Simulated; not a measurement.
# Run report: AlNH2ClF2, geometry relaxation (part 1 of 2)

AlNH2ClF2, multiplicity 2, computed with UKS PBE-D4/def2-SVP.

The run did not end well. The input holds or restrains some coordinates. It belongs to a series of runs on one base structure; here: pulled along the bonds that form and break, towards end B.

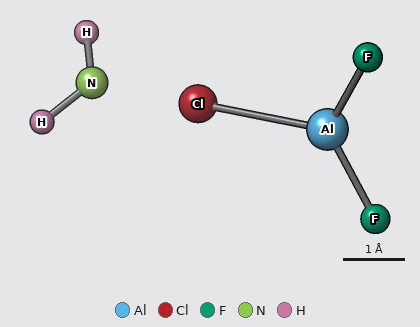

The starting structure (ball-and-stick view, seen at a tilt). Sticks mark near contacts. Bond lengths as drawn: Al–Cl 2.48 Å, Al–F 1.69 Å and H–N 1.06 Å.

### What the run reported

```csv
quantity,value
outcome,not converged
hardware,"4 threads of Arm Neoverse V1, 24 GiB of memory available, shared host"
wall time,41 s (CPU time 2.5 min)
peak memory,0.2 GiB
```

### Diagnosis

The run did not converge: “geometry relaxation did not converge after 25 steps: max|allowed force component| = 4.77e-1 eV/Å without the restraints, 4.13e-1 eV/Å with the forces of `relax.restrain` added, the figure compared with `relax.f_tol` (threshold 1.5e-1). Raise `relax.max_steps` over both its present limit and 25, loosen `relax.f_tol`, or start from a geometry closer to equilibrium …” Its last values are not results.

### The input
```yaml
crystal:
  periodic: [false, false, false]
  atoms:
    - { symbol: Al, position_ang: [0.0, 0.0, 0.0] }
    - { symbol: Cl, position_ang: [0.0, 0.0, 2.48] }
    - { symbol: F, position_ang: [1.4635, 0.0, -0.845] }
    - { symbol: F, position_ang: [-1.4635, 0.0, -0.845] }
    - { symbol: "N", position_ang: [0.0, 0.0, 4.51] }
    - { symbol: H, position_ang: [-0.496, -0.7725, 5.04] }
    - { symbol: H, position_ang: [0.496, 0.7725, 5.04] }
magnetization:
  spin_polarized: true
  initial_magnetization: 1
basis:
  gaussian: { orbitals: def2-SVP }
hamiltonian:
  xc: pbe
  dispersion: d4
relax:
  f_tol: 0.15
  max_steps: 25
  restrain:
    - { distance: [1, 4], at: 1.73, k: 30.0 }
    - { distance: [0, 1], at: 3.43, k: 30.0 }
```

Run as:
```bash
dft run input.yaml --threads 4 --pin off --max-ram 5120MiB --backend cpu --events-out ev --progress --plain --runs-dir out
```

### Log
```
The last accepted step is kept in [file] (removed where the run ends without a failure and the disk answers)
Engine: dft, aarch64-unknown-linux-gnu
Functional definition: PBE
  parameter kappa = 0.804
  parameter beta = 0.06672455060314922
  exchange = pbe_x(kappa = kappa, mu = beta*pi^2/3)
  correlation = pbe_c(beta = beta)
972 factors; their error is unknown
mean field evaluation 1: about -26036.9575 eV, gradient 5.5e1 eV
mean field evaluation 2: about -25921.9185 eV, gradient 1.3e2 eV
mean field evaluation 4: about -26047.2826 eV, gradient 2.4e1 eV
mean field evaluation 8: about -26049.9344 eV, gradient 4.9e-1 eV
mean field evaluation 16: about -26049.8753 eV, gradient 2.5e-3 eV
mean field evaluation 32: about -26049.8838 eV, gradient 3.2e-5 eV
mean field evaluation 64: about -26044.2861 eV, gradient 5.2e0 eV
mean field evaluation 96: about -26049.6311 eV, gradient 2.1e-6 eV
mean field evaluation 128: about -26044.6392 eV, gradient 8.8e-1 eV
mean field -26049.88384117 eV, -957.3155739177 hartree, gradient 4.8e-6 eV, S^2 0.753717; 11 other end points of the search recorded, 0 dependent functions left out
the calculation of the forces begins
reference -26049.88388901 eV, -957.3155756756 hartree; 29, 28 occupied and 59, 60 virtual orbitals, 972 factors
WARN: the results are in doubt because the forces break the atoms' symmetry
relax step   1: F+E_penalty+E_count = -26050.00116639 eV  Δ(F+E_penalty+E_count) = +0.000e0 eV  max|allowed force component| = 4.015e0 eV/Å  E_restraint = 14.88750000 eV  max|allowed force component, restraints' pulls added| = 3.349e1 eV/Å  Δτ_max = 0.0000 Å  (433 SCF iters, accepted)
  distance Cl 1 - N 4 = 2.0300 Å
  distance Al 0 - Cl 1 = 2.4800 Å
these checks for a lower state are left out or cut short: starts, cluster_reference, orbital_swaps, neighbouring_geometries, increment
972 factors; their error is unknown
mean field -26049.47934485 eV, -957.3007089520 hartree, gradient 1.2e-5 eV, S^2 0.754871; 0 other end points of the search recorded, 0 dependent functions left out
[... from here on the field's lines of each further geometry are left out, up to the last ...]
relax step   2: F+E_penalty+E_count = -26049.59425858 eV  Δ(F+E_penalty+E_count) = +4.069e-1 eV  max|allowed force component| = 1.485e0 eV/Å  E_restraint = 5.30432046 eV  max|allowed force component, restraints' pulls added| = 2.180e1 eV/Å  Δτ_max = 0.1995 Å  (62 SCF iters, accepted)
relax step   3: F+E_penalty+E_count = -26049.48771099 eV  Δ(F+E_penalty+E_count) = +1.065e-1 eV  max|allowed force component| = 2.003e0 eV/Å  E_restraint = 1.09872276 eV  max|allowed force component, restraints' pulls added| = 5.856e0 eV/Å  Δτ_max = 0.1949 Å  (35 SCF iters, accepted)
relax step   4: F+E_penalty+E_count = -26049.55679591 eV  Δ(F+E_penalty+E_count) = -6.908e-2 eV  max|allowed force component| = 1.317e0 eV/Å  E_restraint = 0.00135630 eV  max|allowed force component, restraints' pulls added| = 1.085e0 eV/Å  Δτ_max = 0.1920 Å  (32 SCF iters, accepted)
relax step   5: F+E_penalty+E_count = -26049.83107012 eV  Δ(F+E_penalty+E_count) = -2.743e-1 eV  max|allowed force component| = 1.066e0 eV/Å  E_restraint = 0.00072106 eV  max|allowed force component, restraints' pulls added| = 8.850e-1 eV/Å  Δτ_max = 0.1949 Å  (35 SCF iters, accepted)
relax step   6: F+E_penalty+E_count = -26050.07933329 eV  Δ(F+E_penalty+E_count) = -2.483e-1 eV  max|allowed force component| = 7.970e-1 eV/Å  E_restraint = 0.02140329 eV  max|allowed force component, restraints' pulls added| = 6.297e-1 eV/Å  Δτ_max = 0.2000 Å  (37 SCF iters, accepted)
relax step   7: F+E_penalty+E_count = -26049.81909983 eV  Δ(F+E_penalty+E_count) = +2.602e-1 eV  max|allowed force component| = 3.767e0 eV/Å  E_restraint = 0.02383468 eV  max|allowed force component, restraints' pulls added| = 3.812e0 eV/Å  Δτ_max = 0.1702 Å  (37 SCF iters, rejected (line search))
relax step   8: F+E_penalty+E_count = -26050.09197163 eV  Δ(F+E_penalty+E_count) = -1.264e-2 eV  max|allowed force component| = 8.135e-1 eV/Å  E_restraint = 0.01207013 eV  max|allowed force component, restraints' pulls added| = 1.944e-1 eV/Å  Δτ_max = 0.0851 Å  (32 SCF iters, accepted)
relax step   9: F+E_penalty+E_count = -26050.09726366 eV  Δ(F+E_penalty+E_count) = -5.292e-3 eV  max|allowed force component| = 8.282e-1 eV/Å  E_restraint = 0.01104932 eV  max|allowed force component, restraints' pulls added| = 1.247e-1 eV/Å  Δτ_max = 0.1000 Å  (31 SCF iters, accepted)
relax step  10: F+E_penalty+E_count = -26050.11068307 eV  Δ(F+E_penalty+E_count) = -1.342e-2 eV  max|allowed force component| = 6.210e-1 eV/Å  E_restraint = 0.01802654 eV  max|allowed force component, restraints' pulls added| = 6.344e-1 eV/Å  Δτ_max = 0.1463 Å  (33 SCF iters, accepted)
relax step  11: F+E_penalty+E_count = -26050.11291398 eV  Δ(F+E_penalty+E_count) = -2.231e-3 eV  max|allowed force component| = 7.219e-1 eV/Å  E_restraint = 0.02690226 eV  max|allowed force component, restraints' pulls added| = 9.452e-1 eV/Å  Δτ_max = 0.1942 Å  (35 SCF iters, rejected (line search))
relax step  12: F+E_penalty+E_count = -26050.11527050 eV  Δ(F+E_penalty+E_count) = -4.587e-3 eV  max|allowed force component| = 7.710e-1 eV/Å  E_restraint = 0.00877515 eV  max|allowed force component, restraints' pulls added| = 1.041e-1 eV/Å  Δτ_max = 0.0971 Å  (30 SCF iters, accepted)
relax step  13: F+E_penalty+E_count = -26050.12223495 eV  Δ(F+E_penalty+E_count) = -6.964e-3 eV  max|allowed force component| = 7.834e-1 eV/Å  E_restraint = 0.00778490 eV  max|allowed force component, restraints' pulls added| = 1.849e-1 eV/Å  Δτ_max = 0.0976 Å  (32 SCF iters, accepted)
relax step  14: F+E_penalty+E_count = -26050.13884246 eV  Δ(F+E_penalty+E_count) = -1.661e-2 eV  max|allowed force component| = 5.594e-1 eV/Å  E_restraint = 0.01385528 eV  max|allowed force component, restraints' pulls added| = 4.418e-1 eV/Å  Δτ_max = 0.1468 Å  (36 SCF iters, accepted)
relax step  15: F+E_penalty+E_count = -26050.16111567 eV  Δ(F+E_penalty+E_count) = -2.227e-2 eV  max|allowed force component| = 5.627e-1 eV/Å  E_restraint = 0.01199666 eV  max|allowed force component, restraints' pulls added| = 4.388e-1 eV/Å  Δτ_max = 0.1948 Å  (37 SCF iters, accepted)
relax step  16: F+E_penalty+E_count = -26050.19513697 eV  Δ(F+E_penalty+E_count) = -3.402e-2 eV  max|allowed force component| = 3.063e-1 eV/Å  E_restraint = 0.02351156 eV  max|allowed force component, restraints' pulls added| = 8.552e-1 eV/Å  Δτ_max = 0.1945 Å  (36 SCF iters, accepted)
relax step  17: F+E_penalty+E_count = -26050.20163392 eV  Δ(F+E_penalty+E_count) = -6.497e-3 eV  max|allowed force component| = 5.966e-1 eV/Å  E_restraint = 0.00731649 eV  max|allowed force component, restraints' pulls added| = 4.171e-1 eV/Å  Δτ_max = 0.1951 Å  (36 SCF iters, accepted)
relax step  18: F+E_penalty+E_count = -26050.23094691 eV  Δ(F+E_penalty+E_count) = -2.931e-2 eV  max|allowed force component| = 4.007e-1 eV/Å  E_restraint = 0.01494738 eV  max|allowed force component, restraints' pulls added| = 5.718e-1 eV/Å  Δτ_max = 0.1948 Å  (37 SCF iters, accepted)
relax step  19: F+E_penalty+E_count = -26050.24617678 eV  Δ(F+E_penalty+E_count) = -1.523e-2 eV  max|allowed force component| = 4.994e-1 eV/Å  E_restraint = 0.00846687 eV  max|allowed force component, restraints' pulls added| = 2.536e-1 eV/Å  Δτ_max = 0.1948 Å  (33 SCF iters, accepted)
relax step  20: F+E_penalty+E_count = -26050.26446613 eV  Δ(F+E_penalty+E_count) = -1.829e-2 eV  max|allowed force component| = 5.414e-1 eV/Å  E_restraint = 0.00632460 eV  max|allowed force component, restraints' pulls added| = 1.637e-1 eV/Å  Δτ_max = 0.1950 Å  (32 SCF iters, accepted)
relax step  21: F+E_penalty+E_count = -26050.28464298 eV  Δ(F+E_penalty+E_count) = -2.018e-2 eV  max|allowed force component| = 4.994e-1 eV/Å  E_restraint = 0.00747838 eV  max|allowed force component, restraints' pulls added| = 1.747e-1 eV/Å  Δτ_max = 0.1995 Å  (31 SCF iters, accepted)
relax step  22: F+E_penalty+E_count = -26050.31948595 eV  Δ(F+E_penalty+E_count) = -3.484e-2 eV  max|allowed force component| = 4.865e-1 eV/Å  E_restraint = 0.00950423 eV  max|allowed force component, restraints' pulls added| = 2.458e-1 eV/Å  Δτ_max = 0.1954 Å  (32 SCF iters, accepted)
relax step  23: F+E_penalty+E_count = -26050.34876037 eV  Δ(F+E_penalty+E_count) = -2.927e-2 eV  max|allowed force component| = 5.190e-1 eV/Å  E_restraint = 0.00745108 eV  max|allowed force component, restraints' pulls added| = 1.778e-1 eV/Å  Δτ_max = 0.1951 Å  (31 SCF iters, accepted)
the calculation of the forces begins
reference -26050.24648074 eV, -957.3289006759 hartree; 29, 28 occupied and 59, 60 virtual orbitals, 972 factors
relax step  24: F+E_penalty+E_count = -26050.38527009 eV  Δ(F+E_penalty+E_count) = -3.651e-2 eV  max|allowed force component| = 4.965e-1 eV/Å  E_restraint = 0.00933225 eV  max|allowed force component, restraints' pulls added| = 3.343e-1 eV/Å  Δτ_max = 0.1962 Å  (32 SCF iters, accepted)
  distance Cl 1 - N 4 = 1.7525 Å
  distance Al 0 - Cl 1 = 3.4193 Å
these checks for a lower state are left out or cut short: starts, cluster_reference, orbital_swaps, neighbouring_geometries, increment
972 factors; their error is unknown
mean field -26050.27034829 eV, -957.3297777923 hartree, gradient 2.3e-5 eV, S^2 0.751331; 0 other end points of the search recorded, 0 dependent functions left out
the calculation of the forces begins
reference -26050.27039013 eV, -957.3297793299 hartree; 29, 28 occupied and 59, 60 virtual orbitals, 972 factors
relax step  25: F+E_penalty+E_count = -26050.41212674 eV  Δ(F+E_penalty+E_count) = -2.686e-2 eV  max|allowed force component| = 4.773e-1 eV/Å  E_restraint = 0.01386685 eV  max|allowed force component, restraints' pulls added| = 4.134e-1 eV/Å  Δτ_max = 0.1953 Å  (31 SCF iters, accepted)
  distance Cl 1 - N 4 = 1.7585 Å
  distance Al 0 - Cl 1 = 3.4193 Å
```

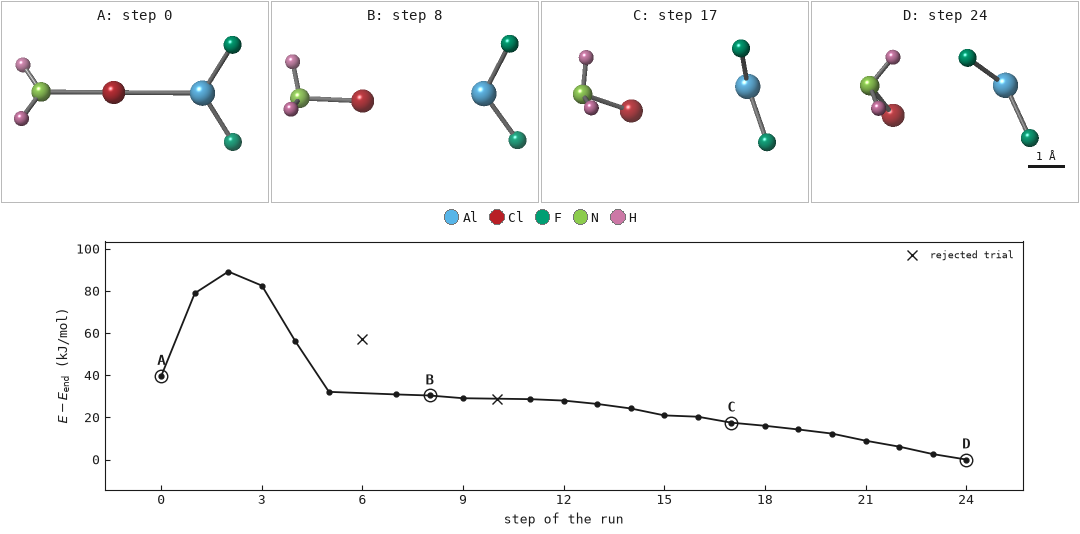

Frames of the restrained relaxation (ball-and-stick view, seen at a tilt) above the curves, on which the letters mark them (the first geometry is step 0 here and step 1 in the log).

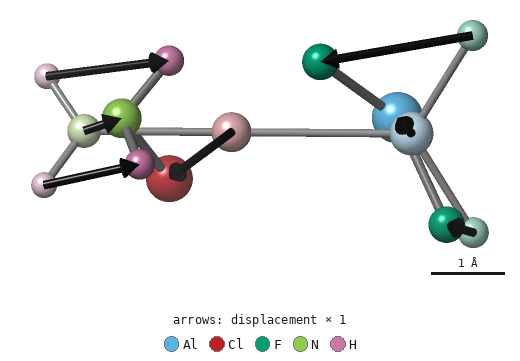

Start (faint) and end (solid) with the displacements as black arrows, at true length (ball-and-stick view, seen at a tilt). The two geometries are laid on each other by the best rigid fit. The relaxation stopped without meeting its thresholds, so the last structure isn't shown to be converged. The atom that moves furthest after the best rigid fit is F3 (2.13 Å). By element the largest moves are F 2.13 Å, H 1.85 Å, Cl 1.76 Å, N 0.55 Å, Al 0.50 Å. Among the contacts that change: Al1–Cl2 2.480 → 3.419 Å, Cl2–N5 2.030 → 1.758 Å, N5–H6 1.060 → 1.033 Å, Al1–F3 1.690 → 1.707 Å. Bonds break: Al1–Cl2 (2.48 → 3.42 Å). Among the angles that change: H6–N5–H7 120.0° → 102.6°, Cl2–N5–H6 120.0° → 102.7°, Cl2–N5–H7 120.0° → 103.6°. After 24 geometry steps the energy has fallen by 39.7 kJ/mol. Largest force component: 4 eV/Å at the start, 0.48 eV/Å at the end. The line search rejected the trial steps at points 6, 10 (counted from 0) and went back. (Atoms are counted from 1 in the order of the input.)
